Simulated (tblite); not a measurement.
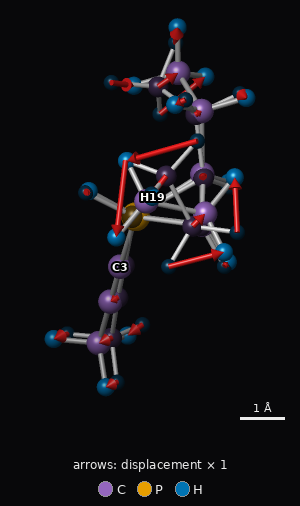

A relaxation of C9H16P (charge +1). The starting structure is drawn faded, the final one solid; red arrows show the displacements, at their true length. The two geometries are superimposed by the best rigid fit.

The picture is a ball-and-stick view, seen from a free direction.

Level of theory: GFN2-xTB geometry optimisation, gas phase (tblite). 

> Atoms of which element are displaced furthest, and by how much?

Hydrogen: up to 1.83 Å, against 0.74 Å for carbon.

> Describe the change and its energy.

The atom that moves furthest after the best rigid fit is an H atom (1.83 Å). By element the largest moves are H 1.83 Å, C 0.74 Å, P 0.10 Å. Some distances before and after: C–C 1.463 → 1.547 Å, C–C 1.495 → 1.426 Å, C–C 1.469 → 1.520 Å, C–P 1.770 → 1.720 Å. Among the angles between lasting bonds that change: P–C–C 113.8° → 123.4°, C–C–C 131.7° → 122.3°, P–C–C 111.9° → 119.9°. Groups turn about C–C by about 55°, C–C by about 30°, C–C by about 25°. The energy falls by 1.099 eV in 179 geometry steps. The run took 3.2 s on 1 thread of Intel(R) Xeon(R) Platinum 8259CL CPU @ 2.50GHz (shared host).
